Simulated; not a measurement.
**Run report: GeH3F, molecular dynamics (part 1 of 3)**

System: GeH3F.
Method: RKS B3LYP-D4/def2-SVP.

It belongs to a series of runs on one base structure; here: dynamics from the start.

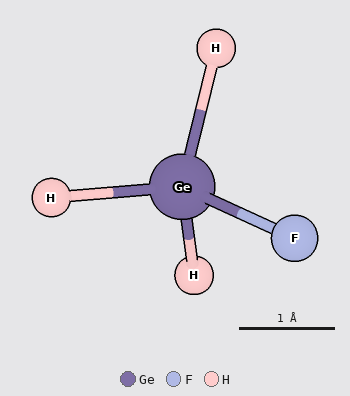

Fig. 1: The starting structure (ball-and-stick view, seen at a tilt). Sticks mark near contacts. Bond lengths as drawn: F–Ge 1.75 Å and Ge–H 1.54 Å.

### Summary

| quantity | value |
| --- | --- |
| outcome | finished |
| mean temperature over the second half | 145 K |
| trajectory | 500 steps, 125 fs |
| ensemble | nve |
| temperature in the input | 300.0 K |
| time step | 0.25 fs |
| potential energy (last step) | −59276.5450 eV |
| mean-field energy (last step) | −59276.4658 eV |
| largest force (length of the vector) (last step) | 1.158 eV/Å |
| hardware | 1 thread of Arm Neoverse V2, 24 GiB of memory available, shared host |
| wall time | 9.2 min |
| peak memory | 0.11 GiB |

So short a trajectory is not equilibrated.

### Input
```yaml
crystal:
  periodic: [false, false, false]
  atoms:
    - { symbol: Ge, position_ang: [0.000312, 0.0, -0.059906] }
    - { symbol: F, position_ang: [0.000141, 0.0, 1.690888] }
    - { symbol: H, position_ang: [1.475087, 0.0, -0.499659] }
    - { symbol: H, position_ang: [-0.73697, 1.277158, -0.499961] }
    - { symbol: H, position_ang: [-0.73697, -1.277158, -0.499961] }
basis:
  gaussian: { orbitals: def2-SVP }
hamiltonian:
  xc: b3lyp
  dispersion: d4
md:
  timestep: 0.25
  n_steps: 500
  ensemble: nve
  temperature: 300.0
  initial_velocities: maxwell_boltzmann
  seed: 156530
```

Command:
```bash
dft run input.yaml --threads 1 --pin off --max-ram 2048MiB --backend cpu --events-out ev --progress --plain --runs-dir out
```

### Log
```
Engine: dft, aarch64-unknown-linux-gnu
Functional definition: B3LYP
  parameter a0 = 0.2
  parameter ax = 0.72
  parameter ac = 0.81
  exchange = (1 - a0 - ax)*slater_x + ax*b88_x + a0*exact_x
  correlation = (1 - ac)*vwn_rpa_c + ac*lyp_c
648 factors; integrals over basis functions are off by at most 3.5e-4 eV
mean field evaluation 1: about -59274.7144 eV, gradient 3.6e1 eV
mean field evaluation 2: about -59270.2710 eV, gradient 6.5e1 eV
mean field evaluation 4: about -59276.5299 eV, gradient 1.8e0 eV
mean field evaluation 8: about -59276.5354 eV, gradient 1.9e-2 eV
mean field -59276.53542128 eV, -2178.3724976531 hartree, gradient 1.3e-5 eV, S^2 0.000000; 0 other end points of the search recorded, 0 dependent functions left out
the calculation of the forces begins
reference -59276.53561796 eV, -2178.3725048812 hartree; 22, 22 occupied and 39, 39 virtual orbitals, 648 factors
md step     0: t =     0.00 fs  T =   300.0 K  F+E_penalty+E_count = -59276.61481696 eV  E_kin = 0.116334 eV  conserved = -59276.49848296 eV  (24 SCF iters)
these checks for a lower state are left out or cut short: starts, cluster_reference, orbital_swaps, neighbouring_geometries, increment
648 factors; integrals over basis functions are off by at most 3.5e-4 eV
mean field evaluation 16: about -59276.5324 eV, gradient 2.2e-1 eV
mean field -59276.53520387 eV, -2178.3724896635 hartree, gradient 1.0e-5 eV, S^2 0.000000; 0 other end points of the search recorded, 0 dependent functions left out
the calculation of the forces begins
reference -59276.53540055 eV, -2178.3724968915 hartree; 22, 22 occupied and 39, 39 virtual orbitals, 648 factors
md step     1: t =     0.25 fs  T =   299.4 K  F+E_penalty+E_count = -59276.61460373 eV  E_kin = 0.116121 eV  conserved = -59276.49848308 eV  (20 SCF iters)
[... from here on the SCF iterations and repeated set-up lines of each step are left out, up to the last step ...]
md step     2: t =     0.50 fs  T =   297.9 K  F+E_penalty+E_count = -59276.61399906 eV  E_kin = 0.115516 eV  conserved = -59276.49848287 eV  (21 SCF iters)
md step     3: t =     0.75 fs  T =   295.3 K  F+E_penalty+E_count = -59276.61300770 eV  E_kin = 0.114525 eV  conserved = -59276.49848263 eV  (21 SCF iters)
md step     4: t =     1.00 fs  T =   291.8 K  F+E_penalty+E_count = -59276.61163893 eV  E_kin = 0.113157 eV  conserved = -59276.49848205 eV  (20 SCF iters)
md step     5: t =     1.25 fs  T =   287.3 K  F+E_penalty+E_count = -59276.60990698 eV  E_kin = 0.111426 eV  conserved = -59276.49848092 eV  (21 SCF iters)
md step     6: t =     1.50 fs  T =   282.0 K  F+E_penalty+E_count = -59276.60783114 eV  E_kin = 0.109352 eV  conserved = -59276.49847953 eV  (21 SCF iters)
md step     7: t =     1.75 fs  T =   275.8 K  F+E_penalty+E_count = -59276.60543451 eV  E_kin = 0.106957 eV  conserved = -59276.49847792 eV  (20 SCF iters)
md step     8: t =     2.00 fs  T =   268.9 K  F+E_penalty+E_count = -59276.60274361 eV  E_kin = 0.104268 eV  conserved = -59276.49847608 eV  (21 SCF iters)
md step     9: t =     2.25 fs  T =   261.3 K  F+E_penalty+E_count = -59276.59978793 eV  E_kin = 0.101314 eV  conserved = -59276.49847410 eV  (21 SCF iters)
md step    10: t =     2.50 fs  T =   253.0 K  F+E_penalty+E_count = -59276.59659912 eV  E_kin = 0.098127 eV  conserved = -59276.49847208 eV  (20 SCF iters)
md step    11: t =     2.75 fs  T =   244.3 K  F+E_penalty+E_count = -59276.59321012 eV  E_kin = 0.094740 eV  conserved = -59276.49847002 eV  (21 SCF iters)
md step    12: t =     3.00 fs  T =   235.2 K  F+E_penalty+E_count = -59276.58965463 eV  E_kin = 0.091187 eV  conserved = -59276.49846794 eV  (21 SCF iters)
md step    13: t =     3.25 fs  T =   225.6 K  F+E_penalty+E_count = -59276.58596630 eV  E_kin = 0.087500 eV  conserved = -59276.49846591 eV  (21 SCF iters)
md step    14: t =     3.50 fs  T =   215.9 K  F+E_penalty+E_count = -59276.58217809 eV  E_kin = 0.083714 eV  conserved = -59276.49846396 eV  (21 SCF iters)
md step    15: t =     3.75 fs  T =   205.9 K  F+E_penalty+E_count = -59276.57832179 eV  E_kin = 0.079860 eV  conserved = -59276.49846228 eV  (21 SCF iters)
md step    16: t =     4.00 fs  T =   195.9 K  F+E_penalty+E_count = -59276.57442684 eV  E_kin = 0.075966 eV  conserved = -59276.49846059 eV  (19 SCF iters)
md step    17: t =     4.25 fs  T =   185.8 K  F+E_penalty+E_count = -59276.57052100 eV  E_kin = 0.072062 eV  conserved = -59276.49845924 eV  (19 SCF iters)
md step    18: t =     4.50 fs  T =   175.8 K  F+E_penalty+E_count = -59276.56662871 eV  E_kin = 0.068171 eV  conserved = -59276.49845791 eV  (19 SCF iters)
md step    19: t =     4.75 fs  T =   165.9 K  F+E_penalty+E_count = -59276.56277195 eV  E_kin = 0.064315 eV  conserved = -59276.49845676 eV  (19 SCF iters)
md step    20: t =     5.00 fs  T =   156.1 K  F+E_penalty+E_count = -59276.55896946 eV  E_kin = 0.060514 eV  conserved = -59276.49845580 eV  (19 SCF iters)
md step    21: t =     5.25 fs  T =   146.4 K  F+E_penalty+E_count = -59276.55523677 eV  E_kin = 0.056782 eV  conserved = -59276.49845487 eV  (18 SCF iters)
md step    22: t =     5.50 fs  T =   137.0 K  F+E_penalty+E_count = -59276.55158666 eV  E_kin = 0.053133 eV  conserved = -59276.49845410 eV  (17 SCF iters)
md step    23: t =     5.75 fs  T =   127.8 K  F+E_penalty+E_count = -59276.54802915 eV  E_kin = 0.049575 eV  conserved = -59276.49845365 eV  (24 SCF iters)
md step    24: t =     6.00 fs  T =   118.9 K  F+E_penalty+E_count = -59276.54457139 eV  E_kin = 0.046118 eV  conserved = -59276.49845332 eV  (18 SCF iters)
md step    25: t =     6.25 fs  T =   110.3 K  F+E_penalty+E_count = -59276.54121858 eV  E_kin = 0.042765 eV  conserved = -59276.49845311 eV  (17 SCF iters)
md step    26: t =     6.50 fs  T =   101.9 K  F+E_penalty+E_count = -59276.53797424 eV  E_kin = 0.039521 eV  conserved = -59276.49845296 eV  (18 SCF iters)
md step    27: t =     6.75 fs  T =    93.8 K  F+E_penalty+E_count = -59276.53484071 eV  E_kin = 0.036388 eV  conserved = -59276.49845286 eV  (18 SCF iters)
md step    28: t =     7.00 fs  T =    86.0 K  F+E_penalty+E_count = -59276.53181982 eV  E_kin = 0.033367 eV  conserved = -59276.49845281 eV  (18 SCF iters)
md step    29: t =     7.25 fs  T =    78.6 K  F+E_penalty+E_count = -59276.52891317 eV  E_kin = 0.030461 eV  conserved = -59276.49845267 eV  (17 SCF iters)
md step    30: t =     7.50 fs  T =    71.4 K  F+E_penalty+E_count = -59276.52612317 eV  E_kin = 0.027671 eV  conserved = -59276.49845252 eV  (17 SCF iters)
md step    31: t =     7.75 fs  T =    64.5 K  F+E_penalty+E_count = -59276.52345307 eV  E_kin = 0.025001 eV  conserved = -59276.49845223 eV  (17 SCF iters)
md step    32: t =     8.00 fs  T =    57.9 K  F+E_penalty+E_count = -59276.52090786 eV  E_kin = 0.022456 eV  conserved = -59276.49845181 eV  (17 SCF iters)
md step    33: t =     8.25 fs  T =    51.7 K  F+E_penalty+E_count = -59276.51849447 eV  E_kin = 0.020043 eV  conserved = -59276.49845124 eV  (18 SCF iters)
md step    34: t =     8.50 fs  T =    45.8 K  F+E_penalty+E_count = -59276.51622211 eV  E_kin = 0.017772 eV  conserved = -59276.49845053 eV  (18 SCF iters)
md step    35: t =     8.75 fs  T =    40.4 K  F+E_penalty+E_count = -59276.51410247 eV  E_kin = 0.015653 eV  conserved = -59276.49844965 eV  (18 SCF iters)
md step    36: t =     9.00 fs  T =    35.3 K  F+E_penalty+E_count = -59276.51214977 eV  E_kin = 0.013701 eV  conserved = -59276.49844863 eV  (17 SCF iters)
md step    37: t =     9.25 fs  T =    30.8 K  F+E_penalty+E_count = -59276.51038061 eV  E_kin = 0.011933 eV  conserved = -59276.49844747 eV  (17 SCF iters)
md step    38: t =     9.50 fs  T =    26.7 K  F+E_penalty+E_count = -59276.50881376 eV  E_kin = 0.010368 eV  conserved = -59276.49844620 eV  (18 SCF iters)
md step    39: t =     9.75 fs  T =    23.3 K  F+E_penalty+E_count = -59276.50746971 eV  E_kin = 0.009025 eV  conserved = -59276.49844486 eV  (17 SCF iters)
md step    40: t =    10.00 fs  T =    20.4 K  F+E_penalty+E_count = -59276.50637009 eV  E_kin = 0.007927 eV  conserved = -59276.49844348 eV  (17 SCF iters)
md step    41: t =    10.25 fs  T =    18.3 K  F+E_penalty+E_count = -59276.50553700 eV  E_kin = 0.007095 eV  conserved = -59276.49844213 eV  (17 SCF iters)
md step    42: t =    10.50 fs  T =    16.9 K  F+E_penalty+E_count = -59276.50499217 eV  E_kin = 0.006551 eV  conserved = -59276.49844085 eV  (18 SCF iters)
md step    43: t =    10.75 fs  T =    16.3 K  F+E_penalty+E_count = -59276.50475610 eV  E_kin = 0.006316 eV  conserved = -59276.49843971 eV  (17 SCF iters)
md step    44: t =    11.00 fs  T =    16.5 K  F+E_penalty+E_count = -59276.50484713 eV  E_kin = 0.006408 eV  conserved = -59276.49843875 eV  (17 SCF iters)
md step    45: t =    11.25 fs  T =    17.6 K  F+E_penalty+E_count = -59276.50528050 eV  E_kin = 0.006842 eV  conserved = -59276.49843804 eV  (17 SCF iters)
md step    46: t =    11.50 fs  T =    19.7 K  F+E_penalty+E_count = -59276.50606754 eV  E_kin = 0.007630 eV  conserved = -59276.49843763 eV  (18 SCF iters)
md step    47: t =    11.75 fs  T =    22.6 K  F+E_penalty+E_count = -59276.50721483 eV  E_kin = 0.008777 eV  conserved = -59276.49843755 eV  (17 SCF iters)
md step    48: t =    12.00 fs  T =    26.5 K  F+E_penalty+E_count = -59276.50872360 eV  E_kin = 0.010286 eV  conserved = -59276.49843784 eV  (17 SCF iters)
md step    49: t =    12.25 fs  T =    31.3 K  F+E_penalty+E_count = -59276.51058923 eV  E_kin = 0.012151 eV  conserved = -59276.49843851 eV  (16 SCF iters)
md step    50: t =    12.50 fs  T =    37.0 K  F+E_penalty+E_count = -59276.51280100 eV  E_kin = 0.014361 eV  conserved = -59276.49843957 eV  (16 SCF iters)
md step    51: t =    12.75 fs  T =    43.6 K  F+E_penalty+E_count = -59276.51534204 eV  E_kin = 0.016901 eV  conserved = -59276.49844100 eV  (23 SCF iters)
md step    52: t =    13.00 fs  T =    50.9 K  F+E_penalty+E_count = -59276.51818945 eV  E_kin = 0.019747 eV  conserved = -59276.49844279 eV  (17 SCF iters)
md step    53: t =    13.25 fs  T =    59.0 K  F+E_penalty+E_count = -59276.52131476 eV  E_kin = 0.022870 eV  conserved = -59276.49844489 eV  (17 SCF iters)
md step    54: t =    13.50 fs  T =    67.7 K  F+E_penalty+E_count = -59276.52468449 eV  E_kin = 0.026237 eV  conserved = -59276.49844726 eV  (17 SCF iters)
md step    55: t =    13.75 fs  T =    76.9 K  F+E_penalty+E_count = -59276.52826096 eV  E_kin = 0.029811 eV  conserved = -59276.49844983 eV  (17 SCF iters)
md step    56: t =    14.00 fs  T =    86.5 K  F+E_penalty+E_count = -59276.53200323 eV  E_kin = 0.033551 eV  conserved = -59276.49845255 eV  (18 SCF iters)
md step    57: t =    14.25 fs  T =    96.5 K  F+E_penalty+E_count = -59276.53586812 eV  E_kin = 0.037413 eV  conserved = -59276.49845534 eV  (17 SCF iters)
md step    58: t =    14.50 fs  T =   106.6 K  F+E_penalty+E_count = -59276.53981136 eV  E_kin = 0.041353 eV  conserved = -59276.49845813 eV  (18 SCF iters)
md step    59: t =    14.75 fs  T =   116.9 K  F+E_penalty+E_count = -59276.54378868 eV  E_kin = 0.045328 eV  conserved = -59276.49846086 eV  (18 SCF iters)
md step    60: t =    15.00 fs  T =   127.1 K  F+E_penalty+E_count = -59276.54775696 eV  E_kin = 0.049294 eV  conserved = -59276.49846345 eV  (18 SCF iters)
md step    61: t =    15.25 fs  T =   137.2 K  F+E_penalty+E_count = -59276.55167519 eV  E_kin = 0.053209 eV  conserved = -59276.49846586 eV  (17 SCF iters)
md step    62: t =    15.50 fs  T =   147.1 K  F+E_penalty+E_count = -59276.55550546 eV  E_kin = 0.057037 eV  conserved = -59276.49846803 eV  (18 SCF iters)
md step    63: t =    15.75 fs  T =   156.6 K  F+E_penalty+E_count = -59276.55921364 eV  E_kin = 0.060744 eV  conserved = -59276.49846992 eV  (17 SCF iters)
md step    64: t =    16.00 fs  T =   165.8 K  F+E_penalty+E_count = -59276.56277008 eV  E_kin = 0.064299 eV  conserved = -59276.49847152 eV  (17 SCF iters)
md step    65: t =    16.25 fs  T =   174.5 K  F+E_penalty+E_count = -59276.56614996 eV  E_kin = 0.067677 eV  conserved = -59276.49847280 eV  (17 SCF iters)
md step    66: t =    16.50 fs  T =   182.7 K  F+E_penalty+E_count = -59276.56933328 eV  E_kin = 0.070860 eV  conserved = -59276.49847347 eV  (17 SCF iters)
md step    67: t =    16.75 fs  T =   190.4 K  F+E_penalty+E_count = -59276.57230607 eV  E_kin = 0.073832 eV  conserved = -59276.49847412 eV  (17 SCF iters)
md step    68: t =    17.00 fs  T =   197.5 K  F+E_penalty+E_count = -59276.57505850 eV  E_kin = 0.076584 eV  conserved = -59276.49847447 eV  (17 SCF iters)
md step    69: t =    17.25 fs  T =   204.0 K  F+E_penalty+E_count = -59276.57758575 eV  E_kin = 0.079111 eV  conserved = -59276.49847456 eV  (17 SCF iters)
md step    70: t =    17.50 fs  T =   209.9 K  F+E_penalty+E_count = -59276.57988738 eV  E_kin = 0.081413 eV  conserved = -59276.49847441 eV  (17 SCF iters)
md step    71: t =    17.75 fs  T =   215.3 K  F+E_penalty+E_count = -59276.58196664 eV  E_kin = 0.083493 eV  conserved = -59276.49847401 eV  (17 SCF iters)
md step    72: t =    18.00 fs  T =   220.1 K  F+E_penalty+E_count = -59276.58383006 eV  E_kin = 0.085357 eV  conserved = -59276.49847347 eV  (17 SCF iters)
md step    73: t =    18.25 fs  T =   224.4 K  F+E_penalty+E_count = -59276.58548662 eV  E_kin = 0.087014 eV  conserved = -59276.49847282 eV  (17 SCF iters)
md step    74: t =    18.50 fs  T =   228.2 K  F+E_penalty+E_count = -59276.58694707 eV  E_kin = 0.088475 eV  conserved = -59276.49847214 eV  (18 SCF iters)
md step    75: t =    18.75 fs  T =   231.5 K  F+E_penalty+E_count = -59276.58822314 eV  E_kin = 0.089752 eV  conserved = -59276.49847144 eV  (18 SCF iters)
md step    76: t =    19.00 fs  T =   234.3 K  F+E_penalty+E_count = -59276.58932696 eV  E_kin = 0.090856 eV  conserved = -59276.49847075 eV  (17 SCF iters)
md step    77: t =    19.25 fs  T =   236.7 K  F+E_penalty+E_count = -59276.59027049 eV  E_kin = 0.091800 eV  conserved = -59276.49847028 eV  (17 SCF iters)
md step    78: t =    19.50 fs  T =   238.8 K  F+E_penalty+E_count = -59276.59106433 eV  E_kin = 0.092595 eV  conserved = -59276.49846973 eV  (23 SCF iters)
md step    79: t =    19.75 fs  T =   240.5 K  F+E_penalty+E_count = -59276.59171814 eV  E_kin = 0.093249 eV  conserved = -59276.49846930 eV  (18 SCF iters)
md step    80: t =    20.00 fs  T =   241.8 K  F+E_penalty+E_count = -59276.59223956 eV  E_kin = 0.093771 eV  conserved = -59276.49846899 eV  (19 SCF iters)
md step    81: t =    20.25 fs  T =   242.8 K  F+E_penalty+E_count = -59276.59263411 eV  E_kin = 0.094165 eV  conserved = -59276.49846883 eV  (18 SCF iters)
md step    82: t =    20.50 fs  T =   243.5 K  F+E_penalty+E_count = -59276.59290494 eV  E_kin = 0.094436 eV  conserved = -59276.49846880 eV  (19 SCF iters)
md step    83: t =    20.75 fs  T =   243.9 K  F+E_penalty+E_count = -59276.59305281 eV  E_kin = 0.094584 eV  conserved = -59276.49846893 eV  (18 SCF iters)
md step    84: t =    21.00 fs  T =   244.0 K  F+E_penalty+E_count = -59276.59307601 eV  E_kin = 0.094607 eV  conserved = -59276.49846919 eV  (18 SCF iters)
md step    85: t =    21.25 fs  T =   243.7 K  F+E_penalty+E_count = -59276.59297070 eV  E_kin = 0.094501 eV  conserved = -59276.49846961 eV  (17 SCF iters)
md step    86: t =    21.50 fs  T =   243.1 K  F+E_penalty+E_count = -59276.59273085 eV  E_kin = 0.094261 eV  conserved = -59276.49847009 eV  (17 SCF iters)
md step    87: t =    21.75 fs  T =   242.1 K  F+E_penalty+E_count = -59276.59234901 eV  E_kin = 0.093878 eV  conserved = -59276.49847067 eV  (17 SCF iters)
md step    88: t =    22.00 fs  T =   240.7 K  F+E_penalty+E_count = -59276.59181616 eV  E_kin = 0.093345 eV  conserved = -59276.49847101 eV  (17 SCF iters)
md step    89: t =    22.25 fs  T =   238.9 K  F+E_penalty+E_count = -59276.59112332 eV  E_kin = 0.092652 eV  conserved = -59276.49847144 eV  (17 SCF iters)
md step    90: t =    22.50 fs  T =   236.7 K  F+E_penalty+E_count = -59276.59026114 eV  E_kin = 0.091789 eV  conserved = -59276.49847199 eV  (17 SCF iters)
md step    91: t =    22.75 fs  T =   234.0 K  F+E_penalty+E_count = -59276.58922066 eV  E_kin = 0.090748 eV  conserved = -59276.49847245 eV  (17 SCF iters)
md step    92: t =    23.00 fs  T =   230.9 K  F+E_penalty+E_count = -59276.58799393 eV  E_kin = 0.089521 eV  conserved = -59276.49847244 eV  (18 SCF iters)
md step    93: t =    23.25 fs  T =   227.2 K  F+E_penalty+E_count = -59276.58657600 eV  E_kin = 0.088103 eV  conserved = -59276.49847263 eV  (17 SCF iters)
md step    94: t =    23.50 fs  T =   223.0 K  F+E_penalty+E_count = -59276.58496337 eV  E_kin = 0.086491 eV  conserved = -59276.49847268 eV  (17 SCF iters)
md step    95: t =    23.75 fs  T =   218.4 K  F+E_penalty+E_count = -59276.58315583 eV  E_kin = 0.084683 eV  conserved = -59276.49847246 eV  (18 SCF iters)
md step    96: t =    24.00 fs  T =   213.2 K  F+E_penalty+E_count = -59276.58115690 eV  E_kin = 0.082685 eV  conserved = -59276.49847198 eV  (18 SCF iters)
md step    97: t =    24.25 fs  T =   207.6 K  F+E_penalty+E_count = -59276.57897397 eV  E_kin = 0.080503 eV  conserved = -59276.49847125 eV  (17 SCF iters)
md step    98: t =    24.50 fs  T =   201.5 K  F+E_penalty+E_count = -59276.57661857 eV  E_kin = 0.078148 eV  conserved = -59276.49847020 eV  (17 SCF iters)
md step    99: t =    24.75 fs  T =   195.1 K  F+E_penalty+E_count = -59276.57410670 eV  E_kin = 0.075638 eV  conserved = -59276.49846893 eV  (17 SCF iters)
md step   100: t =    25.00 fs  T =   188.2 K  F+E_penalty+E_count = -59276.57145843 eV  E_kin = 0.072991 eV  conserved = -59276.49846740 eV  (18 SCF iters)
md step   101: t =    25.25 fs  T =   181.1 K  F+E_penalty+E_count = -59276.56869797 eV  E_kin = 0.070232 eV  conserved = -59276.49846565 eV  (17 SCF iters)
md step   102: t =    25.50 fs  T =   173.8 K  F+E_penalty+E_count = -59276.56585313 eV  E_kin = 0.067389 eV  conserved = -59276.49846370 eV  (17 SCF iters)
md step   103: t =    25.75 fs  T =   166.3 K  F+E_penalty+E_count = -59276.56295484 eV  E_kin = 0.064493 eV  conserved = -59276.49846159 eV  (18 SCF iters)
md step   104: t =    26.00 fs  T =   158.8 K  F+E_penalty+E_count = -59276.56003647 eV  E_kin = 0.061577 eV  conserved = -59276.49845939 eV  (19 SCF iters)
md step   105: t =    26.25 fs  T =   151.3 K  F+E_penalty+E_count = -59276.55713295 eV  E_kin = 0.058676 eV  conserved = -59276.49845714 eV  (23 SCF iters)
md step   106: t =    26.50 fs  T =   144.0 K  F+E_penalty+E_count = -59276.55427992 eV  E_kin = 0.055825 eV  conserved = -59276.49845491 eV  (18 SCF iters)
md step   107: t =    26.75 fs  T =   136.8 K  F+E_penalty+E_count = -59276.55151271 eV  E_kin = 0.053060 eV  conserved = -59276.49845277 eV  (19 SCF iters)
md step   108: t =    27.00 fs  T =   130.0 K  F+E_penalty+E_count = -59276.54886537 eV  E_kin = 0.050415 eV  conserved = -59276.49845076 eV  (19 SCF iters)
md step   109: t =    27.25 fs  T =   123.6 K  F+E_penalty+E_count = -59276.54636963 eV  E_kin = 0.047921 eV  conserved = -59276.49844892 eV  (19 SCF iters)
md step   110: t =    27.50 fs  T =   117.6 K  F+E_penalty+E_count = -59276.54405424 eV  E_kin = 0.045607 eV  conserved = -59276.49844741 eV  (19 SCF iters)
```
